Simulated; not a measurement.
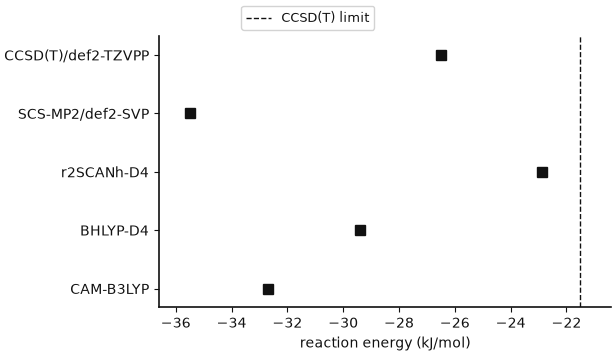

Electronic reaction energy of GaP₂H₅ (P[PH][GaH2]) + C₂H₆Si (C1C[SiH2]1) → C₂H₇PSi (P[SiH]1CC1) + GaPH₄ ([PH2][GaH2]) (SMILES in brackets) at several levels (functionals in def2-TZVPP unless a basis is named), isolated molecules at PBE0-D4 triple-zeta geometries, minima by their frequencies, no zero-point or thermal terms. The line is frozen-core CCSD(T) at the basis limit (MP2 extrapolated from triple and quadruple zeta, plus CCSD(T) less MP2 in a smaller set). No dispersion term is added to CAM-B3LYP. The distance of CCSD(T)/def2-TZVPP and SCS-MP2/def2-SVP to the limit includes basis error. The limit lies 5.0 kJ/mol from CCSD(T)/def2-TZVPP, so the line itself is uncertain by a part of that.

### Which level comes closest to the line (CCSD(T) limit), and which misses most?

Closest r2SCANh-D4 (−22.9 kJ/mol), against −21.5 kJ/mol; farthest SCS-MP2/def2-SVP (−35.5 kJ/mol).

### What do zero-point energy and temperature add?

Zero-point change −1.5 kJ/mol; at 298.15 K and 1 bar the CCSD(T) limit plus thermal terms gives an enthalpy of reaction of −21.7 and a free energy of −26.3 kJ/mol (harmonic PBE0-D4 modes, ideal gas).

Note: no scalar relativity up to krypton; outer-core shells are correlated without core-valence functions, which makes the correlated values less sure.
